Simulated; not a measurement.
# Run report: CsCl, energy and gradient calculation

- system: CsCl, SMILES [Cl][Cs]
- method: B3LYP/def2-TZVP, UKS, core potentials def2-TZVP

A bond length was changed on purpose from its optimised value. Figures and captions count atoms from 1; the log counts them from 0 in places.

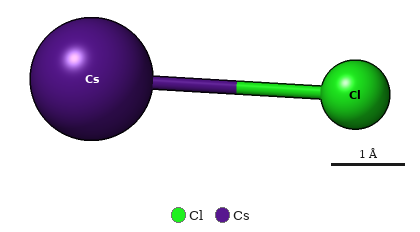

Fig. 1: The input geometry (ball-and-stick view, seen at an oblique angle). Sticks mark near contacts.

### Key numbers

```csv
quantity,value
outcome,converged
total energy,−480.454610 hartree
basis functions,66
largest force,1.038 eV/Å
SCF solution under orbital rotations,stable
dipole moment,14.09 D
hardware,"1 thread of Arm Neoverse V1, 24 GiB of memory available, shared host"
wall time,3.3 s
peak memory,0.15 GiB
```

### Input
```yaml
crystal:
  periodic: [false, false, false]
  atoms:
    - {symbol: Cl, position_ang: [0.000000, 0.000000, -0.726528]}
    - {symbol: Cs, position_ang: [0.000000, 0.000000, 2.906272]}
basis:
  gaussian:
    orbitals: def2-TZVP
magnetization:
  spin_polarized: true
hamiltonian:
  xc: {name: B3LYP}
output:
  forces: true
```

Launched with:
```bash
dft run molecule.yaml --threads 1 --pin off --max-ram 2610MiB --events-out events.jsonl --progress --plain --runs-dir runs
```

### The program's output
```
Functional definition: B3LYP
  name "B3LYP"
  parameter a0 = 0.2
  parameter ax = 0.72
  parameter ac = 0.81
  exchange = (1 - a0 - ax)*slater_x + ax*b88_x + a0*exact_x
  correlation = (1 - ac)*vwn_rpa_c + ac*lyp_c
581 factors; their error is unknown
mean field evaluation 1: about -13071.8403 eV, gradient 1.7e1 eV
mean field evaluation 2: about -13034.4482 eV, gradient 5.8e1 eV
mean field evaluation 4: about -13073.7969 eV, gradient 1.1e0 eV
mean field evaluation 8: about -13073.8357 eV, gradient 2.1e-2 eV
mean field -13073.83570201 eV, -480.4546002846 hartree, gradient 2.8e-6 eV, S^2 0.000000; 0 other end points of the search recorded, 0 dependent functions left out
the calculation of the forces begins
reference -13073.83597040 eV, -480.4546101479 hartree; 13, 13 occupied and 53, 53 virtual orbitals, 581 factors
Total energy: -13073.83597040 eV, -480.4546101479 hartree
Atom 0 at     0.000000     0.000000    -0.726528 Å, force     0.000000     0.000000     1.038338 eV/Å
Atom 1 at     0.000000     0.000000     2.906272 Å, force    -0.000000    -0.000000    -1.038338 eV/Å
Dipole moment:    -0.000000     0.000000     2.933959 e Å
```

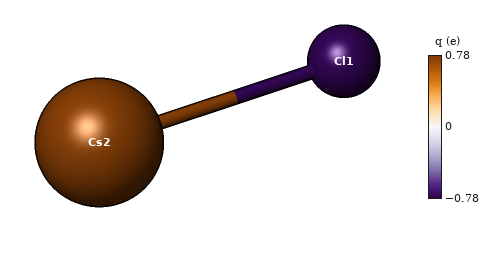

Fig. 2: Mulliken charges, as the colour of each atom (ball-and-stick view, seen at an oblique angle; atoms are numbered from 1 in the order of the input). By element: Cl −0.74 and Cs +0.74 e.
